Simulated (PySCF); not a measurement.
**C4H6 (methylenecyclopropane) at 5 levels**

We compute a comparison of 5 runs (HF/def2-SVP, B3LYP/6-31G*, TPSSh/def2-SVP, CCSD(T)/6-31+G*, CCSD(T)/6-31G**) of C4H6 (methylenecyclopropane). 

Program for the calculation: PySCF 2.14.0.

## Step 1: Starting point

C4H6 has 10 atoms, charge 0, and is taken as a singlet. As SMILES, `C=C1CC1`. The shape is that of a PBE0-D4/def2-TZVP optimisation.

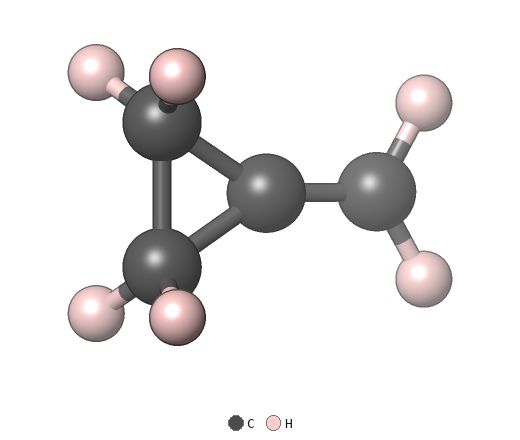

The structure, seen from a chosen angle (carbon dark grey, hydrogen pink).

## Step 2: Energy and gradient at HF/def2-SVP (run 1)

The input, calc.py:

```python
from pyscf import gto

system = gto.M(
    atom='''
C       -1.246550       0.749310      -0.827290
C       -0.267200       0.160900      -0.177320
C        0.559730      -1.024530       0.014480
C        0.756050       0.233700       0.858730
H       -1.784520       0.237140      -1.617880
H       -1.546990       1.765000      -0.593050
H        0.122140      -1.892780       0.496620
H        1.316520      -1.257730      -0.727620
H        1.642590       0.831980       0.674530
H        0.448240       0.197000       1.898790
''',
    max_memory=1860,
    spin=0,
    charge=0,
    verbose=4,
    basis='def2-svp',
)

myscf = system.RHF()
myscf.conv_tol = 1e-10
myscf.kernel()
if not myscf.converged:
    myscf = myscf.newton().run(myscf.mo_coeff, myscf.mo_occ)

etot = myscf.e_tot
print('E = %.10f Eh' % etot)
grad = myscf.nuc_grad_method().kernel()
dip = myscf.dip_moment()
pop, q = myscf.mulliken_pop()
```

On the command line:

```
$ OMP_NUM_THREADS=1 python calc.py
```

The log of the run:

```text
PySCF version 2.14.0

[... 66 lines left out ...]
converged SCF energy = -154.777849888327
[... 12 lines left out ...]
Dipole moment(X, Y, Z, Debye):  0.27578, -0.16591,  0.18325
[... 97 lines left out ...]
charge of    9H =      0.07020
```

It took 5.4 s on 1 thread of Arm Neoverse V1, shared host; peak memory 0.17 GiB.

## Step 3: Energy and gradient at B3LYP/6-31G(d) (spherical functions) (run 2)

The input, calc.py:

```python
from pyscf import gto, dft

mol = gto.M(
    atom='''
C       -1.246550       0.749310      -0.827290
C       -0.267200       0.160900      -0.177320
C        0.559730      -1.024530       0.014480
C        0.756050       0.233700       0.858730
H       -1.784520       0.237140      -1.617880
H       -1.546990       1.765000      -0.593050
H        0.122140      -1.892780       0.496620
H        1.316520      -1.257730      -0.727620
H        1.642590       0.831980       0.674530
H        0.448240       0.197000       1.898790
''',
    max_memory=1860,
    charge=0,
    verbose=4,
    basis='6-31g*',
    spin=0,
)

calc0 = dft.RKS(mol)
calc0.xc = 'b3lyp'
calc0.grids.level = 5
calc0.conv_tol = 1e-10
calc0.kernel()
if not calc0.converged:
    calc0 = calc0.newton().run(calc0.mo_coeff, calc0.mo_occ)

e_tot = calc0.e_tot
print('Final energy', e_tot)
grad = calc0.nuc_grad_method().kernel()
calc0.analyze()
```

On the command line:

```
$ OMP_NUM_THREADS=1 python calc.py
```

The log of the run:

```text
PySCF version 2.14.0

[... 103 lines left out ...]
MO #3   energy= -10.1820953623632  occ= 2
[... 12 lines left out ...]
MO #16  energy= 0.0170607132939393 occ= 0
[... 12 lines left out ...]
MO #29  energy= 0.534944879007738  occ= 0
[... 12 lines left out ...]
MO #42  energy= 0.917845849323512  occ= 0
[... 12 lines left out ...]
MO #55  energy= 1.84300747716871   occ= 0
[... 12 lines left out ...]
MO #68  energy= 3.07357537077678   occ= 0
[... 81 lines left out ...]
Dipole moment(X, Y, Z, Debye):  0.30909, -0.18590,  0.20531
```

Run time: 22 s. Hardware: 1 thread of Arm Neoverse V1, shared host; peak memory 0.7 GiB.

## Step 4: Energy and gradient at TPSSh/def2-SVP (run 3)

The input, calc.py:

```python
# C=C1CC1
from pyscf import gto, dft

system = gto.M(
    atom='''
C     -2.355638     1.415991    -1.563352
C     -0.504935     0.304057    -0.335086
C      1.057736    -1.936081     0.027363
C      1.428727     0.441629     1.622765
H     -3.372254     0.448130    -3.057350
H     -2.923387     3.335367    -1.120702
H      0.230811    -3.576836     0.938476
H      2.487862    -2.376765    -1.375003
H      3.104045     1.572214     1.274677
H      0.847051     0.372276     3.588193
''',
    unit='bohr',
    max_memory=1860,
    basis='def2-svp',
    verbose=4,
)

mf = dft.RKS(system, xc='tpssh')
mf.grids.level = 5
mf.conv_tol = 1e-10
mf.kernel()
if not mf.converged:
    mf = mf.newton().run(mf.mo_coeff, mf.mo_occ)

etot = mf.e_tot
print('E = %.10f Eh' % etot)
grad = mf.nuc_grad_method().kernel()
dip = mf.dip_moment()
pop, q = mf.mulliken_pop()
```

On the command line:

```
$ OMP_NUM_THREADS=1 python calc.py
```

The log of the run:

```text
PySCF version 2.14.0

[... 77 lines left out ...]
converged SCF energy = -155.870361123912
[... 13 lines left out ...]
Dipole moment(X, Y, Z, Debye):  0.27524, -0.16560,  0.18285
[... 97 lines left out ...]
charge of    9H =      0.05684
```

It took 53 s on 1 thread of Arm Neoverse V1, shared host; peak memory 0.87 GiB.

Run 4 isn't shown in full; the table further down has it.

## Step 5: A single-point energy at CCSD(T)/6-31G(d,p) (spherical functions) (run 5)

The input, run.py:

```python
from pyscf import gto, cc

molecule = gto.M(
    atom='''
C     -2.355638     1.415991    -1.563352
C     -0.504935     0.304057    -0.335086
C      1.057736    -1.936081     0.027363
C      1.428727     0.441629     1.622765
H     -3.372254     0.448130    -3.057350
H     -2.923387     3.335367    -1.120702
H      0.230811    -3.576836     0.938476
H      2.487862    -2.376765    -1.375003
H      3.104045     1.572214     1.274677
H      0.847051     0.372276     3.588193
''',
    max_memory=1860,
    verbose=4,
    unit='bohr',
    basis='6-31g**',
)

mf = molecule.RHF()
mf.conv_tol = 1e-10
mf.kernel()
if not mf.converged:
    mf = mf.newton().run(mf.mo_coeff, mf.mo_occ)

mycc = cc.CCSD(mf, frozen=4)
mycc.kernel()
e_t = mycc.ccsd_t()
energy = mycc.e_tot + e_t
print('E = %.10f Eh' % energy)
mf.analyze()
```

On the command line:

```
$ OMP_NUM_THREADS=1 python run.py
```

The log of the run:

```text
PySCF version 2.14.0

[... 104 lines left out ...]
MO #1   energy= -11.2385345373392  occ= 2
[... 16 lines left out ...]
MO #18  energy= 0.290315557942903  occ= 0
[... 16 lines left out ...]
MO #35  energy= 0.94909355181212   occ= 0
[... 16 lines left out ...]
MO #52  energy= 1.88458186556767   occ= 0
[... 16 lines left out ...]
MO #69  energy= 2.78838137677132   occ= 0
[... 16 lines left out ...]
MO #86  energy= 4.02756773833976   occ= 0
[... 99 lines left out ...]
Dipole moment(X, Y, Z, Debye):  0.30740, -0.18488,  0.20424
```

It took 30 s on 1 thread of Arm Neoverse V1, shared host; peak memory 0.44 GiB.

## Step 6: The series

| run | level | integration grid | task | energy (Eh) | dipole moment (D) of the reference | HOMO energy (eV) | LUMO energy (eV) | wall time |
| --- | --- | --- | --- | --- | --- | --- | --- | --- |
| 1 | HF/def2-SVP | – | gradient | -154.777850 | 0.37 | -9.91 | 4.23 | 5.4 s |
| 2 | B3LYP/6-31G* (spherical functions) | 5 | gradient | -155.959208 | 0.42 | -6.87 | 0.46 | 22 s |
| 3 | TPSSh/def2-SVP | 5 | gradient | -155.870361 | 0.37 | -6.70 | -0.12 | 53 s |
| 4 | CCSD(T)/6-31+G* (spherical functions) | – | energy | -155.460038 | 0.47 | -9.85 | 2.33 | 27 s |
| 5 | CCSD(T)/6-31G** (spherical functions) | – | energy | -155.501209 | 0.41 | -9.72 | 4.68 | 30 s |

## Step 7: Results

| quantity | value |
| --- | --- |
| run 5: total energy | -155.50121 Eh |
| run 5: dipole moment (Hartree–Fock density) | 0.41 D |
| run 5: HOMO energy (Hartree–Fock orbitals) | -9.72 eV |
| run 5: LUMO energy (Hartree–Fock orbitals) | 4.68 eV |
| run 5: HOMO–LUMO gap (Hartree–Fock orbitals) | 14.40 eV |
| run 5: correlation energy (4 core orbitals frozen) | -603.9 mEh |
| run 5: (T) correction | -20.43 mEh |
| run 5: T1 diagnostic | 0.009 |

Over runs 1, 2, 3 the dipole moment (its size) runs from 0.37 D (TPSSh/def2-SVP) to 0.42 D (B3LYP/6-31G*). The two ends differ in method and basis. Over runs 1, 2, 3 the HOMO–LUMO gap runs from 6.59 eV (TPSSh/def2-SVP) to 14.14 eV (HF/def2-SVP). Exact exchange widens orbital gaps. Totals of different functionals can't be ranked against each other. All runs together took 2.3 min, the longest 53 s.
